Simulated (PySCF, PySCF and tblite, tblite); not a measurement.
# C₈H₆F₆Si: telling isomers apart by computed NMR

Aim: see whether computed shieldings tell isomers of C₈H₆F₆Si apart.

Programs: PySCF 2.14.0 with density-fitted response routines of our own, and tblite 0.8.0. All values are computed, except where a source is named. Atoms count from 0 throughout.

## Step 1: The molecule as given

21 atoms, charge 0, multiplicity 1; geometry from: MMFF94s geometry. This is the first candidate.

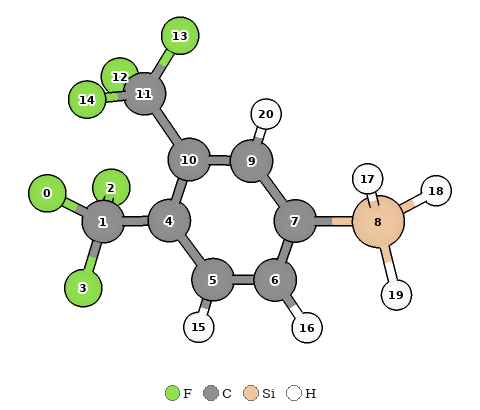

The starting geometry (fluorine green, carbon grey, silicon light orange, hydrogen white), atoms numbered.

## Step 2: GFN2-xTB relaxation, isomer A, conformer 1

The job: settings as JSON, then the geometry in Å.

```
{"job": {"xc": "GFN2-xTB", "basis": "xTB", "kind": "relax"}, "charge": 0, "multiplicity": 1}
F     -3.269100    -0.633800     0.853500
C     -2.330900    -1.486600     0.396700
F     -2.766700    -1.988700    -0.773700
F     -2.344500    -2.532700     1.267800
C     -0.961100    -0.849500     0.286400
C      0.169200    -1.555400     0.712200
C      1.454200    -1.000400     0.605000
C      1.646100     0.277600     0.064000
Si     3.364500     1.014600    -0.078700
C      0.503900     0.978800    -0.380900
C     -0.793000     0.432100    -0.295300
C     -1.975100     1.246700    -0.780500
F     -2.873200     0.515700    -1.479800
F     -1.604900     2.273300    -1.608000
F     -2.663100     1.831700     0.241700
H      0.064200    -2.548600     1.160200
H      2.302900    -1.585500     0.968300
H      3.279500     2.480800     0.127100
H      3.907200     0.746500    -1.425600
H      4.255900     0.416400     0.950500
H      0.625200     1.983700    -0.811300
```

Run with:

```sh
$ OMP_NUM_THREADS=1 python ens_run.py task.json out
```

One launch serves the whole session.

Output:

```text
step      E/eV     max force
  0   -1369.23647    1.232
  1   -1369.31665    0.493
  2   -1369.34103    0.402
  3   -1369.35329    0.265
  4   -1369.36144    0.228
  5   -1369.36635    0.182
  6   -1369.37005    0.122
  7   -1369.37274    0.126
  8   -1369.37492    0.090
  9   -1369.37656    0.094
 10   -1369.37787    0.075
 11   -1369.37889    0.072
 12   -1369.37970    0.058
 13   -1369.38036    0.066
 14   -1369.38098    0.053
 15   -1369.38161    0.066
 16   -1369.38217    0.062
 17   -1369.38254    0.039
 18   -1369.38254    0.039
 19   -1369.38265    0.026
 20   -1369.38280    0.019
 21   -1369.38284    0.016
 22   -1369.38293    0.019
 23   -1369.38301    0.018
 24   -1369.38307    0.018
 25   -1369.38312    0.016
 26   -1369.38317    0.016
 27   -1369.38322    0.020
 28   -1369.38328    0.022
 29   -1369.38335    0.026
 30   -1369.38343    0.024
 31   -1369.38349    0.018
 32   -1369.38354    0.019
 33   -1369.38359    0.018
 34   -1369.38364    0.017
 35   -1369.38368    0.013
 36   -1369.38372    0.012
 37   -1369.38375    0.012
 38   -1369.38377    0.010
 39   -1369.38380    0.010
 40   -1369.38382    0.012
 41   -1369.38383    0.010
 42   -1369.38384    0.010
 43   -1369.38385    0.008
 44   -1369.38386    0.010
 45   -1369.38387    0.010
 46   -1369.38388    0.005
 47   -1369.38388    0.004
```

Hardware: 1 thread of Arm Neoverse V2, shared host.

Gain 0.147 eV; displacement 0.05 Å root mean square.

## Step 3: Shieldings, isomer A, conformer 1: PBE0/6-31G*

The job: settings as JSON, then the geometry in Å.

```
{"job": {"xc": "PBE0", "basis": "6-31G*", "kind": "nmr", "pop": true}, "charge": 0, "multiplicity": 1}
F     -3.270559    -0.674319     0.823223
C     -2.308343    -1.500165     0.401146
F     -2.720664    -2.033666    -0.760695
F     -2.283500    -2.515284     1.281055
C     -0.955789    -0.842732     0.275014
C      0.158477    -1.548413     0.710912
C      1.421848    -0.995774     0.609677
C      1.615052     0.270987     0.073872
Si     3.345380     1.034501    -0.086905
C      0.495237     0.964259    -0.368767
C     -0.780926     0.425265    -0.284369
C     -1.937886     1.262337    -0.774187
F     -2.849794     0.570001    -1.463388
F     -1.526890     2.244390    -1.594265
F     -2.579416     1.874225     0.235078
H      0.029158    -2.531279     1.136832
H      2.271312    -1.562713     0.959213
H      3.221021     2.475644     0.119544
H      3.837306     0.733067    -1.431423
H      4.193592     0.417954     0.932244
H      0.616462     1.948658    -0.794283
```

Output:

```text
coarse grid: 20552 points
cycle   1  E = -1195.7051043940  dE =  2.771e+00  |g| = 1.283e+00  |ddm| = 4.877e+00
cycle   2  E = -1195.3291150302  dE =  3.760e-01  |g| = 1.996e+00  |ddm| = 2.140e+00
cycle   3  E = -1195.9904924305  dE = -6.614e-01  |g| = 1.696e-01  |ddm| = 1.437e+00
cycle   4  E = -1195.9962527998  dE = -5.760e-03  |g| = 9.257e-02  |ddm| = 2.847e-01
cycle   5  E = -1195.9985796702  dE = -2.327e-03  |g| = 1.573e-02  |ddm| = 1.005e-01
cycle   6  E = -1195.9986412240  dE = -6.155e-05  |g| = 4.321e-03  |ddm| = 2.114e-02
cycle   7  E = -1195.9986455707  dE = -4.347e-06  |g| = 1.037e-03  |ddm| = 5.189e-03
final grid: 203448 points
cycle   8  E = -1195.9507738650  dE = -5.351e-05  |g| = 1.012e-02  |ddm| = 3.530e-02
cycle   9  E = -1195.9507581817  dE =  1.568e-05  |g| = 1.402e-02  |ddm| = 2.118e-02
cycle  10  E = -1195.9507951022  dE = -3.692e-05  |g| = 9.784e-04  |ddm| = 1.185e-02
cycle  11  E = -1195.9507952945  dE = -1.923e-07  |g| = 4.928e-04  |ddm| = 1.491e-03
cycle  12  E = -1195.9507953592  dE = -6.463e-08  |g| = 1.207e-04  |ddm| = 6.273e-04
cycle  13  E = -1195.9507953626  dE = -3.446e-09  |g| = 3.573e-05  |ddm| = 1.562e-04
cycle  14  E = -1195.9507953629  dE = -2.974e-10  |g| = 9.813e-06  |ddm| = 4.598e-05
converged SCF energy = -1195.9507953629

GIAO shielding tensors (ppm)
atom      isotropic    diamagn.    paramagn.     s11        s22        s33       span
  0 F      270.182     473.711    -203.529    204.529    267.724    338.293    133.764
  1 C       71.082     245.583    -174.501     63.457     67.737     82.052     18.595
  2 F      255.878     472.375    -216.497    179.161    253.880    334.593    155.431
  3 F      279.469     472.820    -193.351    210.949    270.553    356.904    145.956
  4 C       69.250     262.422    -193.171     -8.677     45.781    170.648    179.325
  5 C       74.139     261.877    -187.738    -18.394     54.025    186.785    205.179
  6 C       63.280     261.128    -197.848    -38.412     48.200    180.053    218.465
  7 C       66.588     255.675    -189.087    -17.467     17.692    199.538    217.005
  8 Si     448.557     884.840    -436.283    397.871    462.630    485.170     87.299
  9 C       66.006     264.400    -198.394    -31.189     48.467    180.741    211.930
 10 C       71.540     263.268    -191.728     -6.695     51.422    169.893    176.588
 11 C       71.006     245.692    -174.686     63.434     67.461     82.123     18.689
 12 F      270.120     472.820    -202.700    204.234    267.873    338.252    134.018
 13 F      279.576     475.706    -196.129    211.089    271.473    356.167    145.077
 14 F      255.635     472.722    -217.087    178.775    253.559    334.571    155.796
 15 H       24.533      31.134      -6.601     19.444     23.843     30.313     10.870
 16 H       24.418      31.250      -6.832     19.767     24.330     29.158      9.391
 17 H       27.576      30.045      -2.469     23.463     27.135     32.130      8.667
 18 H       27.534      29.722      -2.188     24.697     25.373     32.531      7.833
 19 H       27.616      29.548      -1.932     23.571     26.831     32.447      8.876
 20 H       24.276      34.188      -9.912     18.410     22.479     31.937     13.527
```

It took 56 s on 1 thread of Arm Neoverse V2, shared host; peak memory 1.2 GiB.

This run: HOMO -8.06 eV, LUMO -1.43 eV; dipole 3.93 D.

## Step 4: The ensemble, isomer A: properties at PBE0/6-31G*

The job: settings as JSON, then the geometry in Å.

```
{"job": {"study": "conf", "smiles": "FC(F)(F)c1ccc([SiH3])cc1C(F)(F)F", "search": {"seed": 8563, "n_embed": 45, "ff_keep": 10, "window": 2.5, "nmax": 2, "temps": [250, 298.15, 350], "t_ref": 298.15, "order": 0.001}, "level": {"nmr": {"xc": "PBE0", "basis": "6-31G*"}}, "kind": "conf"}, "charge": 0, "multiplicity": 1}
F     -3.270559    -0.674319     0.823223
C     -2.308343    -1.500165     0.401146
F     -2.720664    -2.033666    -0.760695
F     -2.283500    -2.515284     1.281055
C     -0.955789    -0.842732     0.275014
C      0.158477    -1.548413     0.710912
C      1.421848    -0.995774     0.609677
C      1.615052     0.270987     0.073872
Si     3.345380     1.034501    -0.086905
C      0.495237     0.964259    -0.368767
C     -0.780926     0.425265    -0.284369
C     -1.937886     1.262337    -0.774187
F     -2.849794     0.570001    -1.463388
F     -1.526890     2.244390    -1.594265
F     -2.579416     1.874225     0.235078
H      0.029158    -2.531279     1.136832
H      2.271312    -1.562713     0.959213
H      3.221021     2.475644     0.119544
H      3.837306     0.733067    -1.431423
H      4.193592     0.417954     0.932244
H      0.616462     1.948658    -0.794283
```

Output:

```text
conformer  sym    E(xTB)   E(DFT)   G(298.15 K)  weight  dipole/D
    1     C1      0.000    0.000    0.000   1.0000    3.928

mean shielding (ppm) by class
class atoms           250 K   298.15 K      350 K
  0 F  0,2,3        268.509    268.509    268.509
  1 C  1             71.082     71.082     71.082
  2 C  4             69.251     69.251     69.251
  3 C  5             74.139     74.139     74.139
  4 C  6              63.28      63.28      63.28
  5 C  7             66.588     66.588     66.588
  6 Si 8            448.557    448.557    448.557
  7 C  9             66.006     66.006     66.006
  8 C  10             71.54      71.54      71.54
  9 C  11            71.006     71.006     71.006
 10 F  12,13,14     268.444    268.444    268.444
 11 H  15            24.533     24.533     24.533
 12 H  16            24.418     24.418     24.418
 13 H  17,18,19      27.575     27.575     27.575
 14 H  20            24.276     24.276     24.276
```

The search (ETKDG and KDG, MMFF94s, GFN2-xTB) embedded 45 structures, kept 4 distinct ones after the force field and 1 after xTB; 1 was carried on (window 2.5 kcal/mol at the search's own energies). Energies: PBE0/6-31G* with D3(BJ).

Conformer by conformer (298 K):

| no. | group | mirror pair | ΔE xTB | ΔE DFT | ΔG | weight (%) | μ (D) | A, B, C (GHz) |
| --- | --- | --- | --- | --- | --- | --- | --- | --- |
| 1 | C1 | no | 0.00 | 0.00 | 0.00 | 100.0 | 3.93 | 0.77, 0.40, 0.29 |

Energies in kcal/mol. ΔG holds xTB vibrations and rotation, symmetry numbers and mirror pairs.

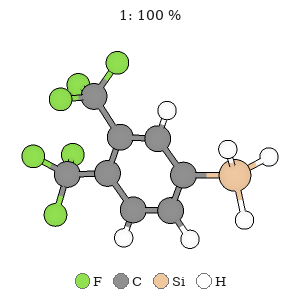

The one conformer.

Shifts against references run at the same level (13C TMS 196.4, 19F CFCl3 192.5, 29Si TMS 415.5, 1H TMS 32.41 ppm of shielding), by class of atoms, at 298 K:

| atoms | environment | average |
| --- | --- | --- |
| C6 | aromatic CH | 133.1 |
| C9 | aromatic CH | 130.4 |
| C7 | substituted aromatic carbon | 129.8 |
| C4 | substituted aromatic carbon | 127.1 |
| C11 | CF3 carbon | 125.4 |
| C1 | CF3 carbon | 125.3 |
| C10 | substituted aromatic carbon | 124.8 |
| C5 | aromatic CH | 122.2 |
| H20 | hydrogen on an aromatic CH | 8.14 |
| H16 | hydrogen on an aromatic CH | 7.99 |
| H15 | hydrogen on an aromatic CH | 7.88 |
| H17, H18, H19 | hydrogen on a silicon bonded to C | 4.84 |
| F12, F13, F14 | fluorine of a CF3 group | -75.9 |
| F0, F2, F3 | fluorine of a CF3 group | -76.0 |
| Si8 | silicon bonded to C, 3 H | -33.1 |

Effective distances for nuclear Overhauser effects, ⟨r⁻⁶⟩^(−1/6) over all pairs of two classes (Å): H15···H16 2.45; H16···H17 3.19; H17···H20 3.21.

## Step 5: GFN2-xTB relaxation, isomer B, conformer 1

The job: settings as JSON, then the geometry in Å.

```
{"job": {"xc": "GFN2-xTB", "basis": "xTB", "kind": "relax"}, "charge": 0, "multiplicity": 1}
F     -2.469900     1.940200    -0.759500
C     -2.358700     1.123800     0.307300
F     -3.588700     0.595600     0.526900
F     -2.117100     1.927000     1.384000
C     -1.278600     0.055200     0.124300
C     -1.711700    -1.281200    -0.004800
C     -0.800200    -2.313600    -0.197500
C      0.565100    -2.036300    -0.267100
C      1.053200    -0.726900    -0.158300
C      2.553200    -0.530400    -0.262200
F      2.915000     0.129900    -1.401600
F      3.251500    -1.704300    -0.289200
F      3.071900     0.177600     0.785400
C      0.125700     0.351300     0.027100
Si     0.743500     2.173200     0.173800
H     -2.770800    -1.523300     0.066700
H     -1.154300    -3.338000    -0.279800
H      1.246700    -2.878000    -0.422900
H      1.986100     2.328900    -0.614400
H     -0.280000     3.090000    -0.344200
H      1.009200     2.456400     1.605600
```

Output:

```text
step      E/eV     max force
  0   -1369.31088    1.404
  1   -1369.40740    0.655
  2   -1369.45506    0.731
  3   -1369.48314    0.397
  4   -1369.50363    0.354
  5   -1369.52371    0.393
  6   -1369.54163    0.412
  7   -1369.54971    0.172
  8   -1369.55274    0.139
  9   -1369.55526    0.172
 10   -1369.55865    0.216
 11   -1369.56174    0.169
 12   -1369.56421    0.175
 13   -1369.56684    0.148
 14   -1369.57045    0.253
 15   -1369.57440    0.245
 16   -1369.57724    0.122
 17   -1369.57872    0.092
 18   -1369.57966    0.083
 19   -1369.58051    0.094
 20   -1369.58111    0.054
 21   -1369.58142    0.037
 22   -1369.58142    0.037
 23   -1369.58155    0.028
 24   -1369.58195    0.029
 25   -1369.58205    0.030
 26   -1369.58241    0.038
 27   -1369.58267    0.048
 28   -1369.58301    0.052
 29   -1369.58333    0.041
 30   -1369.58367    0.036
 31   -1369.58395    0.031
 32   -1369.58416    0.030
 33   -1369.58430    0.024
 34   -1369.58441    0.026
 35   -1369.58451    0.024
 36   -1369.58463    0.029
 37   -1369.58476    0.032
 38   -1369.58490    0.028
 39   -1369.58503    0.025
 40   -1369.58515    0.032
 41   -1369.58528    0.038
 42   -1369.58542    0.032
 43   -1369.58556    0.037
 44   -1369.58571    0.045
 45   -1369.58585    0.037
 46   -1369.58598    0.027
 47   -1369.58609    0.027
 48   -1369.58620    0.027
 49   -1369.58634    0.035
 50   -1369.58651    0.029
 51   -1369.58670    0.031
 52   -1369.58689    0.032
 53   -1369.58705    0.026
 54   -1369.58717    0.022
 55   -1369.58725    0.020
 56   -1369.58733    0.021
 57   -1369.58743    0.022
 58   -1369.58758    0.026
 59   -1369.58777    0.032
 60   -1369.58795    0.028
 61   -1369.58807    0.025
 62   -1369.58816    0.024
 63   -1369.58825    0.020
 64   -1369.58835    0.024
 65   -1369.58846    0.027
 66   -1369.58855    0.028
 67   -1369.58862    0.017
 68   -1369.58867    0.013
 69   -1369.58869    0.013
 70   -1369.58872    0.013
 71   -1369.58874    0.010
 72   -1369.58875    0.007
 73   -1369.58876    0.006
 74   -1369.58877    0.007
 75   -1369.58879    0.009
 76   -1369.58880    0.010
 77   -1369.58881    0.008
 78   -1369.58883    0.007
 79   -1369.58884    0.007
 80   -1369.58884    0.005
 81   -1369.58885    0.005
 82   -1369.58885    0.006
 83   -1369.58885    0.006
 84   -1369.58885    0.005
 85   -1369.58885    0.003
```

Hardware: 1 thread of Arm Neoverse V2, shared host.

Relaxing gained 0.278 eV and moved the atoms by 0.14 Å on average (rms).

## Step 6: Shieldings, isomer B, conformer 1: PBE0/6-31G*

The job: settings as JSON, then the geometry in Å.

```
{"job": {"xc": "PBE0", "basis": "6-31G*", "kind": "nmr", "pop": false}, "charge": 0, "multiplicity": 1}
F     -2.506224     1.852920    -0.715884
C     -2.253538     1.097174     0.367948
F     -3.440317     0.605641     0.753061
F     -1.872889     1.940502     1.342869
C     -1.236810     0.020574     0.102745
C     -1.702795    -1.278685    -0.053948
C     -0.809162    -2.308459    -0.279700
C      0.544668    -2.033614    -0.319307
C      0.990986    -0.727758    -0.160279
C      2.476429    -0.491741    -0.190383
F      2.895404     0.038129    -1.353727
F      3.183826    -1.619483    -0.028647
F      2.889030     0.341074     0.780542
C      0.118780     0.346296     0.027087
Si     0.740345     2.154749     0.145848
H     -2.761137    -1.481659     0.004742
H     -1.163705    -3.318142    -0.410245
H      1.256284    -2.831128    -0.468675
H      1.931241     2.286560    -0.684206
H     -0.278037     3.028679    -0.423150
H      0.988701     2.395312     1.562838
```

Output:

```text
coarse grid: 20552 points
cycle   1  E = -1195.7237746371  dE =  2.785e+00  |g| = 1.246e+00  |ddm| = 4.837e+00
cycle   2  E = -1195.4303700294  dE =  2.934e-01  |g| = 1.861e+00  |ddm| = 1.941e+00
cycle   3  E = -1195.9972555733  dE = -5.669e-01  |g| = 1.003e-01  |ddm| = 1.223e+00
cycle   4  E = -1195.9980919042  dE = -8.363e-04  |g| = 8.467e-02  |ddm| = 2.034e-01
cycle   5  E = -1196.0000176353  dE = -1.926e-03  |g| = 1.682e-02  |ddm| = 9.735e-02
cycle   6  E = -1196.0000876628  dE = -7.003e-05  |g| = 4.131e-03  |ddm| = 2.104e-02
cycle   7  E = -1196.0000918986  dE = -4.236e-06  |g| = 7.312e-04  |ddm| = 5.204e-03
final grid: 203448 points
cycle   8  E = -1195.9523653861  dE = -6.241e-05  |g| = 9.691e-03  |ddm| = 4.549e-02
cycle   9  E = -1195.9523525423  dE =  1.284e-05  |g| = 1.328e-02  |ddm| = 2.038e-02
cycle  10  E = -1195.9523850204  dE = -3.248e-05  |g| = 8.487e-04  |ddm| = 1.102e-02
cycle  11  E = -1195.9523851521  dE = -1.317e-07  |g| = 4.314e-04  |ddm| = 1.213e-03
cycle  12  E = -1195.9523851973  dE = -4.524e-08  |g| = 1.476e-04  |ddm| = 5.891e-04
cycle  13  E = -1195.9523852029  dE = -5.542e-09  |g| = 4.265e-05  |ddm| = 1.951e-04
cycle  14  E = -1195.9523852033  dE = -4.320e-10  |g| = 1.035e-05  |ddm| = 5.264e-05
converged SCF energy = -1195.9523852033

GIAO shielding tensors (ppm)
atom      isotropic    diamagn.    paramagn.     s11        s22        s33       span
  0 F      259.554     474.250    -214.696    187.000    256.235    335.427    148.426
  1 C       70.071     247.043    -176.972     64.185     65.287     80.741     16.556
  2 F      281.196     471.037    -189.841    210.676    276.088    356.823    146.147
  3 F      266.835     476.845    -210.009    193.815    263.125    343.566    149.751
  4 C       62.549     259.817    -197.268    -26.171     49.217    164.600    190.771
  5 C       72.501     260.224    -187.723    -22.202     51.030    188.676    210.879
  6 C       72.301     259.118    -186.818    -21.938     50.919    187.921    209.859
  7 C       72.500     260.228    -187.728    -22.205     51.034    188.673    210.878
  8 C       62.548     259.815    -197.266    -26.179     49.221    164.604    190.783
  9 C       70.070     247.039    -176.969     64.189     65.269     80.753     16.564
 10 F      259.534     474.255    -214.720    186.978    256.231    335.394    148.416
 11 F      281.202     471.043    -189.841    210.685    276.092    356.830    146.145
 12 F      266.857     476.842    -209.985    193.817    263.148    343.607    149.791
 13 C       68.814     261.770    -192.956     -4.197      6.474    204.167    208.364
 14 Si     455.838     886.550    -430.712    414.689    473.430    479.394     64.705
 15 H       24.411      29.819      -5.408     19.446     23.740     30.047     10.601
 16 H       24.714      28.198      -3.484     20.657     25.845     27.639      6.982
 17 H       24.411      29.823      -5.412     19.446     23.740     30.048     10.602
 18 H       27.427      31.687      -4.260     21.979     28.978     31.324      9.345
 19 H       27.427      31.687      -4.260     21.978     28.978     31.324      9.346
 20 H       27.531      31.343      -3.813     23.571     26.602     32.419      8.847
```

Run time: 54 s. Hardware: 1 thread of Arm Neoverse V2, shared host; peak memory 1.2 GiB.

In short: HOMO -8.00 eV, LUMO -1.21 eV; dipole 2.51 D.

## Step 7: The ensemble, isomer B: properties at PBE0/6-31G*

The job: settings as JSON, then the geometry in Å.

```
{"job": {"study": "conf", "smiles": "FC(F)(F)c1cccc(C(F)(F)F)c1[SiH3]", "search": {"seed": 8563, "n_embed": 45, "ff_keep": 10, "window": 2.5, "nmax": 2, "temps": [250, 298.15, 350], "t_ref": 298.15, "order": 0.001}, "level": {"nmr": {"xc": "PBE0", "basis": "6-31G*"}}, "kind": "conf"}, "charge": 0, "multiplicity": 1}
F     -2.506224     1.852920    -0.715884
C     -2.253538     1.097174     0.367948
F     -3.440317     0.605641     0.753061
F     -1.872889     1.940502     1.342869
C     -1.236810     0.020574     0.102745
C     -1.702795    -1.278685    -0.053948
C     -0.809162    -2.308459    -0.279700
C      0.544668    -2.033614    -0.319307
C      0.990986    -0.727758    -0.160279
C      2.476429    -0.491741    -0.190383
F      2.895404     0.038129    -1.353727
F      3.183826    -1.619483    -0.028647
F      2.889030     0.341074     0.780542
C      0.118780     0.346296     0.027087
Si     0.740345     2.154749     0.145848
H     -2.761137    -1.481659     0.004742
H     -1.163705    -3.318142    -0.410245
H      1.256284    -2.831128    -0.468675
H      1.931241     2.286560    -0.684206
H     -0.278037     3.028679    -0.423150
H      0.988701     2.395312     1.562838
```

Output:

```text
conformer  sym    E(xTB)   E(DFT)   G(298.15 K)  weight  dipole/D
    1     Cs      0.000    0.000    0.000   1.0000    2.509

mean shielding (ppm) by class
class atoms           250 K   298.15 K      350 K
  0 F  0,2,3        269.197    269.197    269.197
  1 C  1,9            70.07      70.07      70.07
  2 C  4,8           62.549     62.549     62.549
  3 C  5,7           72.501     72.501     72.501
  4 C  6             72.301     72.301     72.301
  5 C  13            68.814     68.814     68.814
  6 Si 14           455.838    455.838    455.838
  7 H  15,17         24.411     24.411     24.411
  8 H  16            24.714     24.714     24.714
  9 H  18,19,20      27.461     27.461     27.461
```

The search (ETKDG and KDG, MMFF94s, GFN2-xTB) embedded 45 structures, kept 2 distinct ones after the force field and 1 after xTB; 1 was carried on (window 2.5 kcal/mol at the search's own energies). Energies: PBE0/6-31G* with D3(BJ).

The conformers at 298 K:

| no. | group | mirror pair | ΔE xTB | ΔE DFT | ΔG | weight (%) | μ (D) | A, B, C (GHz) |
| --- | --- | --- | --- | --- | --- | --- | --- | --- |
| 1 | Cs | no | 0.00 | 0.00 | 0.00 | 100.0 | 2.51 | 0.96, 0.38, 0.30 |

Energies in kcal/mol. ΔG holds xTB vibrations and rotation, symmetry numbers and mirror pairs.

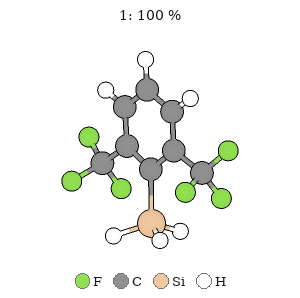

The one conformer.

Shifts against references run at the same level (13C TMS 196.4, 19F CFCl3 192.5, 29Si TMS 415.5, 1H TMS 32.41 ppm of shielding), by class of atoms, at 298 K:

| atoms | environment | average |
| --- | --- | --- |
| C4, C8 | substituted aromatic carbon | 133.8 |
| C13 | substituted aromatic carbon | 127.6 |
| C1, C9 | CF3 carbon | 126.3 |
| C6 | aromatic CH | 124.1 |
| C5, C7 | aromatic CH | 123.9 |
| H15, H17 | hydrogen on an aromatic CH | 8.00 |
| H16 | hydrogen on an aromatic CH | 7.70 |
| H18, H19, H20 | hydrogen on a silicon bonded to C | 4.95 |
| F0, F2, F3 and 3 more | fluorine of a CF3 group | -76.7 |
| Si14 | silicon bonded to C, 3 H | -40.3 |

Effective distances for nuclear Overhauser effects, ⟨r⁻⁶⟩^(−1/6) over all pairs of two classes (Å): H15···H16 2.47.

(Continued in part 2 of 4.)
